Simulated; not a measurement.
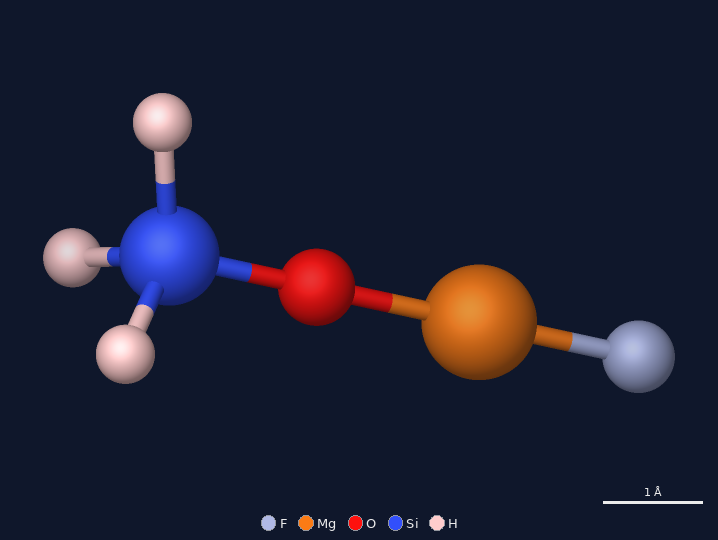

The computed structure is the end point of a PBE0-D4/def2-TZVP optimisation.

Identify the structure.

Formula FH3MgOSi. As SMILES it reads `[F][Mg][O][SiH3]`. Among its groups: Si–H bond, Si–O bond. Coordination: 1 Mg linear; 1 O linear; 1 Si tetrahedral.

More results for the same structure follow; atom numbers are the same in all pictures, views and colours differ.

**Shape**

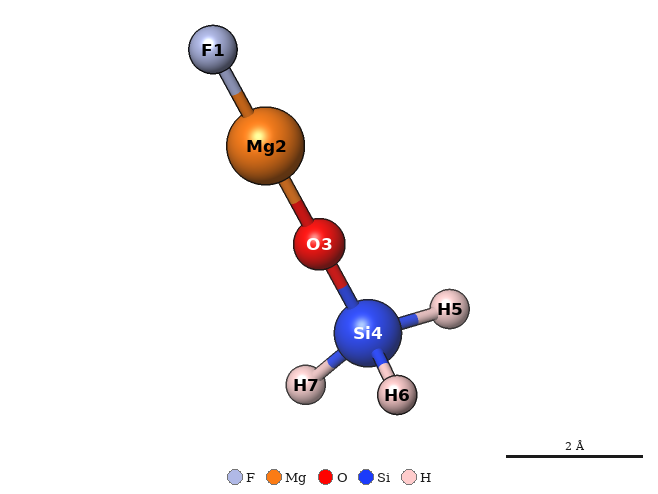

Numbered structure.

Estimate the angles F1–Mg2–O3, Mg2–O3–Si4, O3–Si4–H5, H5–Si4–H6.

```json
{"angle": "F1–Mg2–O3", "degrees": "180.0"}
{"angle": "Mg2–O3–Si4", "degrees": "180.0"}
{"angle": "O3–Si4–H5", "degrees": "111.2"}
{"angle": "H5–Si4–H6", "degrees": "107.7"}
```

**Vibrations**

Harmonic vibrations computed with RKS PBE0-D4/def2-TZVP at a stationary point of the same level.

**List the wavenumbers.**

15 modes: 60, 60, 163, 163, 411, 733, 733, 788, 957, 958, 998, 1110, 2186, 2186, 2198 cm⁻¹.

**Electronic properties**

Properties computed with RKS PBE0-D4/def2-TZVPP.

What does the calculation give?

- HOMO energy (Kohn–Sham orbital): −8.28 eV
- LUMO energy (Kohn–Sham orbital): −1.70 eV
- HOMO–LUMO gap: 6.58 eV
- dispersion correction: −9.1 kJ/mol

**Charges**

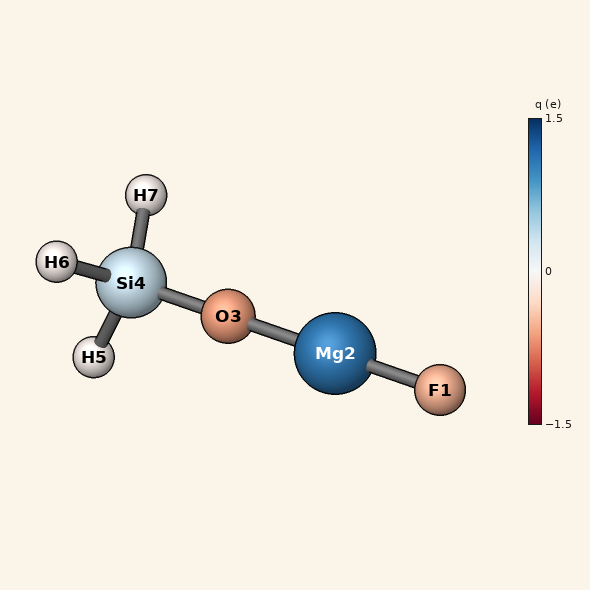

Atoms are coloured by their Mulliken charges. Method: RKS PBE-D4/def2-TZVPP.

Give the Mulliken charges atom by atom.

```json
{"atom": "F1", "value (e)": "−0.52"}
{"atom": "Mg2", "value (e)": "1.06"}
{"atom": "O3", "value (e)": "−0.62"}
{"atom": "Si4", "value (e)": "0.33"}
{"atom": "H5", "value (e)": "−0.08"}
{"atom": "H6", "value (e)": "−0.08"}
{"atom": "H7", "value (e)": "−0.08"}
```

Mulliken values depend strongly on the basis set and can even reverse the polarity of a bond.

Wall time of the runs with 7 atoms in the input: PBE-D4/def2-TZVPP single point, 2.2 s; PBE0-D4/def2-TZVPP single point, 2.4 s; PBE0-D4/def2-TZVP relaxation, 17 s; PBE0-D4/def2-TZVP vibrational analysis, 75 s. They ran on 2 threads (processor not recorded). This isn't a like-for-like benchmark. The program was a development build.
